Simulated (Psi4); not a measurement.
Field calculation of BNH4 (charge −1)

- system: BNH4, charge −1, multiplicity 2, SMILES [BH2-]N
- method: SCS-MP2/aug-cc-pVDZ-DK, UHF, sfX2C, in an applied electric field (Psi4 1.11)

The geometry comes from this level: GFN2-xTB.

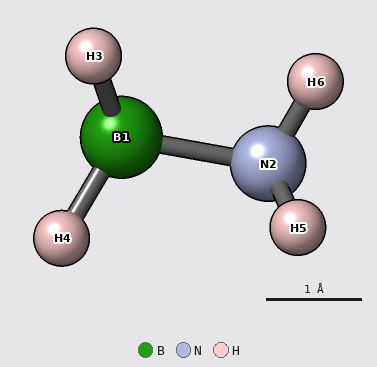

Figure 1. The input geometry (ball-and-stick view, seen on its broad side; atoms are numbered from 1 in the order of the input). Bond lengths as drawn: B–H 1.25 to 1.27 Å, B–N 1.57 Å and H–N 1.02 to 1.03 Å.

## Input (run.py)
```python
import psi4

psi4.set_memory('1600 MB')
psi4.set_num_threads(1)
psi4.set_output_file('output.dat', False)

molecule = psi4.geometry("""
-1 2
B     -0.409200    -0.684370     0.181230
N     -0.175110     0.868880     0.098520
H      0.620240    -1.323070     0.573900
H     -0.807710    -1.131940    -0.915350
H      0.296220     1.134010    -0.776380
H      0.475560     1.136490     0.838070
units angstrom
symmetry c1
no_reorient
no_com
""")

psi4.set_options({
    'basis': 'aug-cc-pVDZ-DK',
    'reference': 'uhf',
    'scf_type': 'df',
    'freeze_core': True,
    'mp2_type': 'df',
    'perturb_h': True,
    'perturb_with': 'dipole',
    'perturb_dipole': [0.0, 0.0, -0.005],
    'scf_initial_accelerator': 'ediis',
    'relativistic': 'x2c',
})

e, wfn = psi4.energy("scs-mp2", molecule=molecule, return_wfn=True)
print(f'total energy {e:.8f} hartree = {e * 27.211386:.5f} eV')
```

Run on 1 thread of Intel Xeon @ 2.50GHz (Skylake/Cascade Lake), 16 GiB of memory available, shared host.

Launched with:
```bash
python run.py
```

## The program's output
```
Psi4 1.11 release

Relativistic analytic gradients are not implemented yet, re-routing to finite differences.

   => Loading Basis Set <=

    Name: AUG-CC-PVDZ-DK
    Role: ORBITAL
    Keyword: BASIS

         ---------------------------------------------------------
                                   SCF
                              UHF Reference
                        1 Threads,   1525 MiB Core
         ---------------------------------------------------------

  ==> Geometry <==

    Molecular point group: c1
    Full point group: C1

    Geometry (in Angstrom), charge = -1, multiplicity = 2:

       Center              X                  Y                   Z               Mass
    ------------   -----------------  -----------------  -----------------  -----------------
         B           -0.409200000000    -0.684370000000     0.181230000000    11.009305360000
         N           -0.175110000000     0.868880000000     0.098520000000    14.003074004430
         H            0.620240000000    -1.323070000000     0.573900000000     1.007825032230
         H           -0.807710000000    -1.131940000000    -0.915350000000     1.007825032230
         H            0.296220000000     1.134010000000    -0.776380000000     1.007825032230
         H            0.475560000000     1.136490000000     0.838070000000     1.007825032230

  Running in c1 symmetry.

  Rotational constants: A =      2.62833  B =      0.68795  C =      0.67184 [cm^-1]
  Rotational constants: A =  78795.42846  B =  20624.18992  C =  20141.21075 [MHz]
  Nuclear repulsion =   30.154783078337921

  Charge       = -1
  Multiplicity = 2
  Electrons    = 17
  Nalpha       = 9
  Nbeta        = 8

  ==> Algorithm <==

  SCF Algorithm Type is DF.
  DIIS enabled.
  MOM disabled.
  Fractional occupation disabled.
  Guess Type is SAD.
  Energy threshold   = 1.00e-08
  Density threshold  = 1.00e-08
  Integral threshold = 1.00e-12

  ==> Primary Basis <==

  Basis Set: AUG-CC-PVDZ-DK
    Blend: AUG-CC-PVDZ-DK
    Number of shells: 38
    Number of basis functions: 82
    Number of Cartesian functions: 86
    Spherical Harmonics?: true
    Max angular momentum: 2

   => Loading Basis Set <=

    Name: (AUG-CC-PVDZ-DK AUX)
    Role: JKFIT
    Keyword: DF_BASIS_SCF

   => Loading Basis Set <=

    Name: (AUG-CC-PVDZ-DK AUX)
    Role: DECON
    Keyword: BASIS_RELATIVISTIC

  ==> Integral Setup <==

  DFHelper Memory: AOs need 0.013 GiB; user supplied 1.118 GiB.
  SCF_SUBTYPE=INCORE selected. In-core MEM_DF algorithm will be used.
  Using in-core AOs.

  ==> MemDFJK: Density-Fitted J/K Matrices <==

    J tasked:                   Yes
    K tasked:                   Yes
    wK tasked:                   No
    Memory [MiB]:              1144
    Algorithm:                 Core
    Schwarz Cutoff:           1E-12
    Mask sparsity (%):       0.0000
    Fitting Condition:        1E-10

   => Auxiliary Basis Set <=

  Basis Set: (AUG-CC-PVDZ-DK AUX)
    Blend: DEF2-UNIVERSAL-JKFIT
    Number of shells: 74
    Number of basis functions: 224
    Number of Cartesian functions: 262
    Spherical Harmonics?: true
    Max angular momentum: 4

 OEINTS: Using relativistic (X2C) overlap, kinetic, and potential integrals.
  Perturbing V by -0.005000 mu(z).

  perturb_with = DIPOLE         ------------------------------------------------------------
         Spin-Free X2C Integrals at the One-Electron Level (SFX2C-1e)
         ------------------------------------------------------------

  ==> X2C Options <==

    Computational Basis: AUG-CC-PVDZ-DK
    X2C Basis: (AUG-CC-PVDZ-DK AUX)
    The X2C Hamiltonian will be computed in the X2C Basis

    Perturbing V by -0.005000 mu(z).

    Comparing only 82 out of 114 elements of H_Dirac

    The 1-norm of |H_X2C - H_Dirac| is: 15.183016698285

    WARNING: The X2C and Dirac Hamiltonians have substatially different eigenvalues!
             This is probably caused by the recontraction of the basis set.

  Minimum eigenvalue in the overlap matrix is 3.1151187894E-04.
  Reciprocal condition number of the overlap matrix is 3.4246671189E-05.
    Using symmetric orthogonalization.

  ==> Pre-Iterations <==

  SCF Guess: Superposition of Atomic Densities via on-the-fly atomic UHF (no occupation information).

   -------------------------
    Irrep   Nso     Nmo
   -------------------------
     A         82      82
   -------------------------
    Total      82      82
   -------------------------

  ==> Iterations <==

                           Total Energy        Delta E     RMS |[F,P]|

   @DF-UHF iter SAD:   -80.50202192444219   -8.05020e+01   0.00000e+00
   @DF-UHF iter   1:   -81.27074899460479   -7.68727e-01   6.62396e-03 EDIIS/DIIS
   @DF-UHF iter   2:   -81.38628097136124   -1.15532e-01   4.24247e-03 EDIIS/DIIS
   @DF-UHF iter   3:   -81.44437765831087   -5.80967e-02   5.20414e-04 EDIIS/DIIS
   @DF-UHF iter   4:   -81.44635128124335   -1.97362e-03   1.68547e-04 EDIIS/DIIS
   @DF-UHF iter   5:   -81.44669825541689   -3.46974e-04   6.27385e-05 DIIS
   @DF-UHF iter   6:   -81.44677915107042   -8.08957e-05   2.66738e-05 DIIS
   @DF-UHF iter   7:   -81.44680260051740   -2.34494e-05   1.18637e-05 DIIS
   @DF-UHF iter   8:   -81.44680842696364   -5.82645e-06   5.69978e-06 DIIS
   @DF-UHF iter   9:   -81.44681006921761   -1.64225e-06   2.64395e-06 DIIS
   @DF-UHF iter  10:   -81.44681046085030   -3.91633e-07   1.04302e-06 DIIS
   @DF-UHF iter  11:   -81.44681051732732   -5.64770e-08   4.18861e-07 DIIS
   @DF-UHF iter  12:   -81.44681052635900   -9.03168e-09   1.78427e-07 DIIS
   @DF-UHF iter  13:   -81.44681052774651   -1.38751e-09   7.68224e-08 DIIS
   @DF-UHF iter  14:   -81.44681052800195   -2.55440e-10   2.84278e-08 DIIS
   @DF-UHF iter  15:   -81.44681052802748   -2.55369e-11   1.36063e-08 DIIS
   @DF-UHF iter  16:   -81.44681052803416   -6.67910e-12   6.81691e-09 DIIS
  Energy and wave function converged.

  ==> Post-Iterations <==

   @Spin Contamination Metric:   6.378529658E-03
   @S^2 Expected:                7.500000000E-01
   @S^2 Observed:                7.563785297E-01
   @S   Expected:                5.000000000E-01
   @S   Observed:                5.000000000E-01

    Orbital Energies [Eh]
    ---------------------

    Alpha Occupied:

       1A    -15.339094     2A     -7.369122     3A     -0.906782
       4A     -0.455010     5A     -0.417247     6A     -0.302820
       7A     -0.231455     8A     -0.178882     9A     -0.011764

    Alpha Virtual:

      10A      0.138862    11A      0.164202    12A      0.177751
      13A      0.188936    14A      0.206173    15A      0.214739
      16A      0.233006    17A      0.297533    18A      0.326152
      19A      0.342286    20A      0.361817    21A      0.393797
      22A      0.429052    23A      0.447362    24A      0.493916
      25A      0.499919    26A      0.516110    27A      0.531085
      28A      0.543117    29A      0.568020    30A      0.579012
      31A      0.616492    32A      0.655359    33A      0.691126
      34A      0.692526    35A      0.694719    36A      0.711213
      37A      0.725319    38A      0.743300    39A      0.790668
      40A      0.793460    41A      0.810802    42A      0.831334
      43A      0.881661    44A      0.897862    45A      0.922498
      46A      0.987909    47A      0.993051    48A      1.050654
      49A      1.125136    50A      1.195393    51A      1.219603
      52A      1.336076    53A      1.372911    54A      1.429666
      55A      1.457427    56A      1.512183    57A      1.520808
      58A      1.597267    59A      1.625516    60A      1.710850
      61A      1.752428    62A      1.966546    63A      2.085655
      64A      2.158866    65A      2.192840    66A      2.279321
      67A      2.319532    68A      2.371822    69A      2.408157
      70A      2.509415    71A      2.560940    72A      2.572479
      73A      2.621926    74A      2.664171    75A      2.722658
      76A      2.780735    77A      2.803217    78A      3.025180
      79A      3.055017    80A      3.126801    81A      3.484967
      82A      3.793711

    Beta Occupied:

       1A    -15.338027     2A     -7.356922     3A     -0.902710
       4A     -0.424900     5A     -0.410454     6A     -0.291397
       7A     -0.221562     8A     -0.166318

    Beta Virtual:

       9A      0.139467    10A      0.164181    11A      0.178506
      12A      0.186531    13A      0.202391    14A      0.216066
      15A      0.233555    16A      0.294702    17A      0.327359
      18A      0.339199    19A      0.362804    20A      0.382929
      21A      0.400964    22A      0.441639    23A      0.465317
      24A      0.506386    25A      0.508948    26A      0.533610
      27A      0.546343    28A      0.553649    29A      0.578522
      30A      0.596601    31A      0.631106    32A      0.665340
      33A      0.697390    34A      0.698540    35A      0.713820
      36A      0.719995    37A      0.731706    38A      0.748286
      39A      0.796083    40A      0.798975    41A      0.824284
      42A      0.834595    43A      0.898551    44A      0.904338
      45A      0.930757    46A      0.999157    47A      1.006457
      48A      1.061989    49A      1.138879    50A      1.210745
      51A      1.227865    52A      1.344291    53A      1.392557
      54A      1.451326    55A      1.471443    56A      1.519066
      57A      1.530040    58A      1.619594    59A      1.639669
      60A      1.728816    61A      1.758830    62A      1.971550
      63A      2.088772    64A      2.161846    65A      2.197070
      66A      2.282039    67A      2.322923    68A      2.374000
      69A      2.412579    70A      2.512802    71A      2.564410
      72A      2.576001    73A      2.623778    74A      2.665331
      75A      2.726084    76A      2.784322    77A      2.806712
      78A      3.027980    79A      3.057813    80A      3.128484
      81A      3.486807    82A      3.795127

    Final Occupation by Irrep:
              A
    DOCC [     8 ]
    SOCC [     1 ]
    NA   [     9 ]
    NB   [     8 ]

  @DF-UHF Final Energy:   -81.44681052803416

   => Energetics <=

    Nuclear Repulsion Energy =             30.1547830783379212
    One-Electron Energy =                -172.8787215954807834
    Two-Electron Energy =                  61.2771279891087062
    Total Energy =                        -81.4468105280341632

  UHF NO Occupations:
  HONO-2 :    7  A 1.9995104
  HONO-1 :    8  A 1.9978966
  HONO-0 :    9  A 1.0000000
  LUNO+0 :   10  A 0.0021034
  LUNO+1 :   11  A 0.0004896
  LUNO+2 :   12  A 0.0003761
  LUNO+3 :   13  A 0.0001909

Computation Completed

Properties will be evaluated at   0.000000,   0.000000,   0.000000 [a0]

Properties computed using the SCF density matrix

 Multipole Moments:

 ------------------------------------------------------------------------------------
     Multipole            Electronic (a.u.)      Nuclear  (a.u.)        Total (a.u.)
 ------------------------------------------------------------------------------------

 L = 1.  Multiply by 2.5417464519 to convert [e a0] to [Debye]
 Dipole X            :          6.4769860           -5.0785634            1.3984226
 Dipole Y            :         -3.4687759            4.6785839            1.2098081
 Dipole Z            :         -2.8517722            2.4869363           -0.3648359
 Magnitude           :                                                    1.8847617

 ------------------------------------------------------------------------------------

	total time  =          2 seconds =       0.03 minutes
   => Loading Basis Set <=

    Name: (AUG-CC-PVDZ-DK AUX)
    Role: DECON
    Keyword: BASIS_RELATIVISTIC

 MINTS: Wrapper to libmints.

   Calculation information:
      Number of threads:                 1
      Number of atoms:                   6
      Number of AO shells:              38
      Number of SO shells:              38
      Number of primitives:             78
      Number of atomic orbitals:        86
      Number of basis functions:        82

      Number of irreps:                  1
      Integral cutoff                 1.00e-12
      Number of functions per irrep: [  82 ]

 OEINTS: Overlap, kinetic, potential, dipole, and quadrupole integrals
         stored in file 35.

      Computing two-electron integrals...done
      Computed 5721778 non-zero two-electron integrals.
        Stored in file 33.

  Module OCC Options:
  ----------------------------------------------------------------------------
  ACTIVE                        => (empty)
  BASIS_RELATIVISTIC            => (empty)
  BENCH                         => (empty)
  CACHELEVEL                    => (empty)
  CCL_ENERGY                    => (empty)
  CC_MAXITER                    => (empty)
  CC_TYPE                       => (empty)
  CEPA_OS_SCALE                 => (empty)
  CEPA_SOS_SCALE                => (empty)
  CEPA_SS_SCALE                 => (empty)
  CEPA_TYPE                     => (empty)
  CI_TYPE                       => (empty)
  CUBEPROP_BASIS_FUNCTIONS      => (empty)
  CUBEPROP_FILEPATH             => (empty)
  CUBEPROP_ISOCONTOUR_THRESHOLD => (empty)
  CUBEPROP_ORBITALS             => (empty)
  CUBEPROP_TASKS                => (empty)
  CUBIC_BASIS_TOLERANCE         => (empty)
  CUBIC_BLOCK_MAX_POINTS        => (empty)
  CUBIC_GRID_OVERAGE            => (empty)
  CUBIC_GRID_SPACING            => (empty)
  CUTOFF                        => (empty)
  DDX                           => (empty)
  DEBUG                         => (empty)
  DERTYPE                       => (empty)
  DF_BASIS_CC                   => (empty)
  DIE_IF_NOT_CONVERGED          => (empty)
  DIIS_MAX_VECS                 => (empty)
  DIIS_MIN_VECS                 => (empty)
  DKH_ORDER                     => (empty)
  DOCC                          => (empty)
  DO_DIIS                       => (empty)
  DO_LEVEL_SHIFT                => (empty)
  DO_SCS                        => (empty)
  DO_SOS                        => (empty)
  E3_SCALE                      => (empty)
  EA_POLES                      => (empty)
  EKT_EA                        => (empty)
  EKT_IP                        => (empty)
  EP_EA_POLES                   => (empty)
  EP_IP_POLES                   => (empty)
  EP_MAXITER                    => (empty)
  EXTERNAL_POTENTIAL_SYMMETRY   => (empty)
  E_CONVERGENCE                 => 1e-06           !
  FREEZE_CORE                   => 1               !
  FREEZE_CORE_POLICY            => (empty)
  FROZEN_DOCC                   => (empty)
  FROZEN_UOCC                   => (empty)
  INTEGRAL_PACKAGE              => (empty)
  IP_POLES                      => (empty)
  LEVEL_SHIFT                   => (empty)
  LITERAL_CFOUR                 => (empty)
  LS_THC_BASIS_TOLERANCE        => (empty)
  LS_THC_DF                     => (empty)
  LS_THC_PRUNING_SCHEME         => (empty)
  LS_THC_RADIAL_POINTS          => (empty)
  LS_THC_SPHERICAL_POINTS       => (empty)
  LS_THC_S_EPSILON              => (empty)
  LS_THC_WEIGHTS_TOLERANCE      => (empty)
  MAT_NUM_COLUMN_PRINT          => (empty)
  MAX_MOGRAD_CONVERGENCE        => (empty)
  MAX_RADIAL_MOMENT             => (empty)
  MBIS_D_CONVERGENCE            => (empty)
  MBIS_MAXITER                  => (empty)
  MBIS_PRUNING_SCHEME           => (empty)
  MBIS_RADIAL_POINTS            => (empty)
  MBIS_SPHERICAL_POINTS         => (empty)
  MOGRAD_DAMPING                => (empty)
  MOLDEN_WITH_VIRTUAL           => (empty)
  MO_MAXITER                    => (empty)
  MO_READ                       => (empty)
  MO_STEP_MAX                   => (empty)
  MO_WRITE                      => (empty)
  MP2_OS_SCALE                  => (empty)
  MP2_SOS_SCALE                 => (empty)
  MP2_SOS_SCALE2                => (empty)
  MP2_SS_SCALE                  => (empty)
  MP2_TYPE                      => DF              !
  MP_TYPE                       => (empty)
  NAT_ORBS                      => (empty)
  NUM_FROZEN_DOCC               => (empty)
  NUM_FROZEN_UOCC               => (empty)
  NUM_GPUS                      => (empty)
  OCC_ORBS_PRINT                => (empty)
  OEPROP                        => (empty)
  OPT_METHOD                    => (empty)
  ORBITAL_OPTIMIZER_PACKAGE     => (empty)
  ORB_OPT                       => FALSE           !
  ORB_RESP_SOLVER               => (empty)
  ORTH_TYPE                     => (empty)
  OS_SCALE                      => (empty)
  PARENT_SYMMETRY               => (empty)
  PCG_BETA_TYPE                 => (empty)
  PCG_CONVERGENCE               => (empty)
  PCG_MAXITER                   => (empty)
  PCM                           => (empty)
  PE                            => (empty)
  PRINT                         => (empty)
  PRINT_NOONS                   => (empty)
  PROPERTIES                    => (empty)
  PROPERTIES_ORIGIN             => (empty)
  PUREAM                        => (empty)
  QC_MODULE                     => (empty)
  RAS1                          => (empty)
  RAS2                          => (empty)
  RAS3                          => (empty)
  RAS4                          => (empty)
  RELATIVISTIC                  => X2C             !
  RELAXED                       => (empty)
  REMP_A                        => (empty)
  RESTRICTED_DOCC               => (empty)
  RESTRICTED_UOCC               => (empty)
  RMS_MOGRAD_CONVERGENCE        => (empty)
  R_CONVERGENCE                 => (empty)
  SCF_TYPE                      => DF              !
  SCREENING                     => (empty)
  SCS_TYPE                      => (empty)
  SOCC                          => (empty)
  SOS_TYPE                      => (empty)
  SPIN_SCALE_TYPE               => SCS             !
  SS_SCALE                      => (empty)
  SYMMETRIZE                    => (empty)
  TPDM_ABCD_TYPE                => (empty)
  WFN                           => (empty)
  WFN_TYPE                      => OMP2            !
  WRITER_FILE_LABEL             => (empty)
  ZORA_BASIS_TOLERANCE          => (empty)
  ZORA_NR_DEBUG                 => (empty)
  ZORA_PRUNING_SCHEME           => (empty)
  ZORA_RADIAL_POINTS            => (empty)
  ZORA_SPHERICAL_POINTS         => (empty)

 ==============================================================================
 ==============================================================================
 ==============================================================================

                             MP2

 ==============================================================================
 ==============================================================================
 ==============================================================================

	MO spaces per irreps...

	IRREP   FC   AOCC  BOCC  AVIR    BVIR  FV
	==========================================
	   A     2     7     6    73     74     0
	==========================================

	Computing MP2 energy using SCF MOs (Canonical MP2)...
	==============================================================================
	Nuclear Repulsion Energy (a.u.)    :    30.15478307833792
	SCF Energy (a.u.)                  :   -81.44681052803416
	REF Energy (a.u.)                  :   -81.44681052803416
	Alpha-Alpha Contribution (a.u.)    :    -0.03891967154481
	Alpha-Beta Contribution (a.u.)     :    -0.22881592704461
	Beta-Beta Contribution (a.u.)      :    -0.02985827426376
	Scaled_SS Correlation Energy (a.u.):    -0.02292598193619
	Scaled_OS Correlation Energy (a.u.):    -0.27457911245354
	SCS-MP2 Total Energy (a.u.)        :   -81.74431562242388
	SOS-MP2 Total Energy (a.u.)        :   -81.72138964048770
	SCSN-MP2 Total Energy (a.u.)       :   -81.56785971265724
	SCS-MP2-VDW Total Energy (a.u.)    :   -81.77408388755555
	SOS-PI-MP2 Total Energy (a.u.)     :   -81.76715282589663
	MP2 Correlation Energy (a.u.)      :    -0.29759387285318
	MP2 Total Energy (a.u.)            :   -81.74440440088735
	==============================================================================

	total time  =          1 seconds =       0.02 minutes
```

## Standard output
```
total energy -81.74431562 hartree = -2224.37613 eV
```

## Summary

```csv
quantity,value
outcome,converged
total energy,−81.744316 hartree
SCF energy,−81.446811 hartree
MP2 energy,−81.744404 hartree
correlation energy,−0.297505 hartree
basis functions,82
⟨S²⟩,0.756
wall time,5.1 s
peak memory,0.39 GiB
```

Settings chosen away from the usual ones: scf_initial_accelerator set to ediis.
